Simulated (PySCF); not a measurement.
## NMR shielding calculation, with input and output: C6H4ClF3

C6H4ClF3, SMILES C#CC(=C)[C@@H](Cl)C(F)(F)F, computed with GIAO PBE0/6-311G** NMR shielding, non-relativistic, gas phase (PySCF 2.14.0).

The geometry comes from this level: GFN2-xTB. It belongs to a series of runs on one base structure; here: PBE0/6-311G**; grid level 3. Figures and captions count atoms from 1; the log counts them from 0 in places.

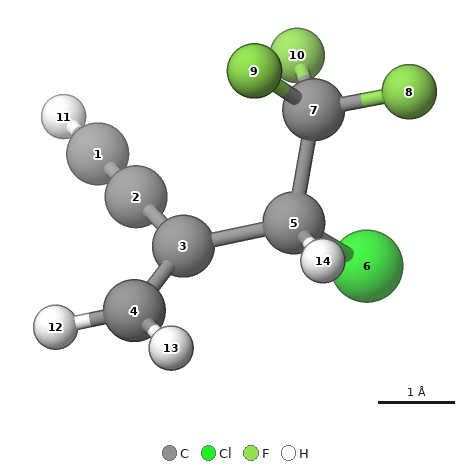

Figure 1. The input geometry (ball-and-stick view, seen at a tilt; atoms are numbered from 1 in the order of the input). Bond lengths as drawn: C–C 1.20 to 1.53 Å, C–Cl 1.80 Å, C–F 1.33 to 1.34 Å and C–H 1.05 to 1.09 Å.

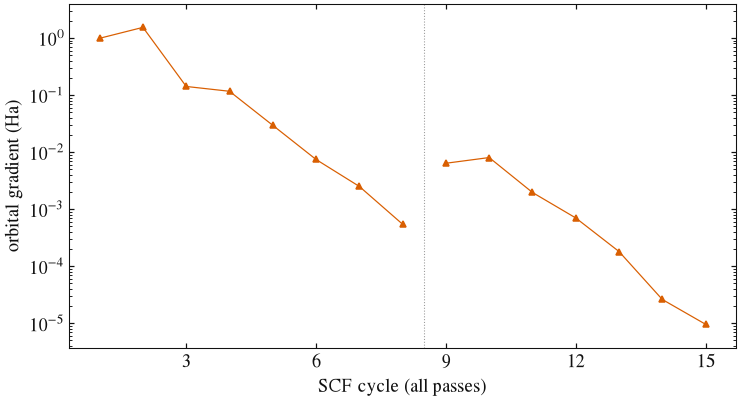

Figure 2. Convergence of the self-consistent field: orbital gradient against the SCF cycle. The dotted line marks the change from a coarse to the final integration grid. The first 8 cycles use a coarse grid, the final grid takes over at cycle 9, and the field converges after 15 cycles in all.

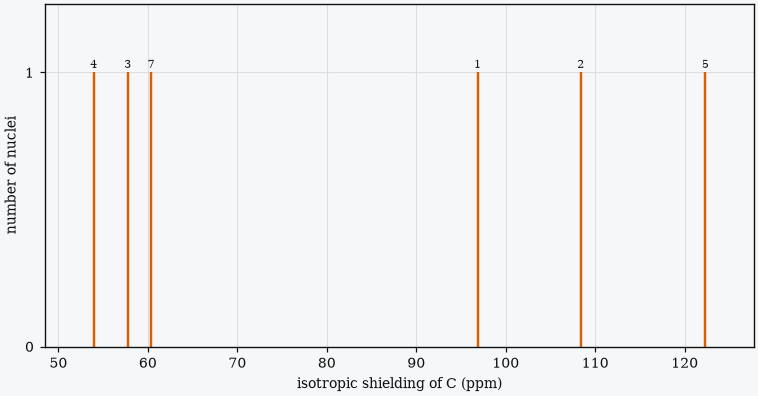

Figure 3. Isotropic shieldings of the carbon nuclei in this fixed geometry, labelled by atom number; shielding grows to the right, so chemical shift grows to the left. The least shielded is C4 (53.9 ppm), the most shielded C5 (122.3 ppm).

The input that produced these results follows, with the program's output.

Input:
```
{"job": {"kind": "nmr", "xc": "PBE0", "basis": "6-311G**", "pop": true, "grid": 3}, "charge": 0, "multiplicity": 1}
C      2.374743    -1.056094     0.176723
C      1.494058    -0.249011     0.061892
C      0.434743     0.679092    -0.084436
C      0.584628     1.976940     0.170663
C     -0.875726     0.118346    -0.567862
Cl    -0.702133    -0.535549    -2.231382
C     -1.390079    -1.012151     0.322027
F     -2.640510    -1.364064    -0.003424
F     -1.432391    -0.618203     1.606655
F     -0.652453    -2.119623     0.281216
H      3.148749    -1.756351     0.282461
H      1.528355     2.368183     0.506715
H     -0.225055     2.675380     0.051952
H     -1.647607     0.892631    -0.595365
```

The first line tells a small driver script what to run in PySCF; the rest is the geometry in Å.

Launch command:
```bash
OMP_NUM_THREADS=1 python <driver script> task.json out
```

The program's output:
```
coarse grid: 13880 points
cycle   1  E = -989.9312288161  dE =  1.670e+00  |g| = 9.877e-01  |ddm| = 3.626e+00
cycle   2  E = -989.7222157498  dE =  2.090e-01  |g| = 1.534e+00  |ddm| = 2.751e+00
cycle   3  E = -990.0996100217  dE = -3.774e-01  |g| = 1.413e-01  |ddm| = 1.937e+00
cycle   4  E = -990.1014187502  dE = -1.809e-03  |g| = 1.164e-01  |ddm| = 2.504e-01
cycle   5  E = -990.1045263958  dE = -3.108e-03  |g| = 2.946e-02  |ddm| = 1.091e-01
cycle   6  E = -990.1047155398  dE = -1.891e-04  |g| = 7.425e-03  |ddm| = 2.941e-02
cycle   7  E = -990.1047283257  dE = -1.279e-05  |g| = 2.502e-03  |ddm| = 9.024e-03
cycle   8  E = -990.1047298122  dE = -1.486e-06  |g| = 5.445e-04  |ddm| = 2.319e-03
final grid: 185608 points
cycle   9  E = -990.1267146230  dE = -6.682e-05  |g| = 6.378e-03  |ddm| = 8.873e-02
cycle  10  E = -990.1267101640  dE =  4.459e-06  |g| = 8.026e-03  |ddm| = 1.998e-02
cycle  11  E = -990.1267233776  dE = -1.321e-05  |g| = 1.962e-03  |ddm| = 1.315e-02
cycle  12  E = -990.1267241381  dE = -7.606e-07  |g| = 7.020e-04  |ddm| = 2.390e-03
cycle  13  E = -990.1267242488  dE = -1.107e-07  |g| = 1.810e-04  |ddm| = 5.950e-04
cycle  14  E = -990.1267242559  dE = -7.082e-09  |g| = 2.617e-05  |ddm| = 1.749e-04
cycle  15  E = -990.1267242560  dE = -1.407e-10  |g| = 9.612e-06  |ddm| = 4.195e-05
converged SCF energy = -990.1267242560

GIAO shielding tensors (ppm)
atom      isotropic    diamagn.    paramagn.     s11        s22        s33       span
  0 C       96.848     256.478    -159.629     36.905     48.183    205.456    168.551
  1 C      108.383     262.444    -154.061     11.763     15.948    297.437    285.674
  2 C       57.744     259.433    -201.689    -54.246     74.164    153.313    207.559
  3 C       53.935     247.706    -193.771    -63.760     68.681    156.884    220.645
  4 C      122.306     247.111    -124.805    107.486    127.864    131.567     24.081
  5 Cl     780.366    1145.862    -365.496    586.057    691.167   1063.875    477.817
  6 C       60.365     247.784    -187.419     58.014     60.715     62.365      4.351
  7 F      253.194     465.528    -212.334    173.663    238.875    347.045    173.382
  8 F      253.941     473.085    -219.144    172.108    256.230    333.486    161.378
  9 F      262.818     470.191    -207.373    190.221    266.802    331.431    141.209
 10 H       29.270      31.307      -2.038     25.008     25.773     37.028     12.020
 11 H       26.030      29.537      -3.507     22.193     24.964     30.933      8.740
 12 H       26.097      30.119      -4.022     21.489     25.522     31.280      9.791
 13 H       27.602      30.815      -3.214     25.016     26.046     31.743      6.727
```

Key numbers:

| quantity | value |
| --- | --- |
| outcome | converged |
| total energy | −990.126724 hartree |
| HOMO | −7.61 eV |
| LUMO | −1.54 eV |
| dipole moment | 2.48 D |
| isotropic shielding, C | 53.9 to 122.3 ppm |
| isotropic shielding, Cl | 780.4 ppm |
| isotropic shielding, F | 253.2 to 262.8 ppm |
| isotropic shielding, H | 26.0 to 29.3 ppm |
| hardware | 1 CPU thread, shared host |
| wall time | 46 s |
| peak memory | 0.92 GiB |

Settings chosen away from the usual ones: PBE0/6-311G**; grid level 3.

Hardware used: one thread of Arm Neoverse V1. The machine was shared with other jobs.
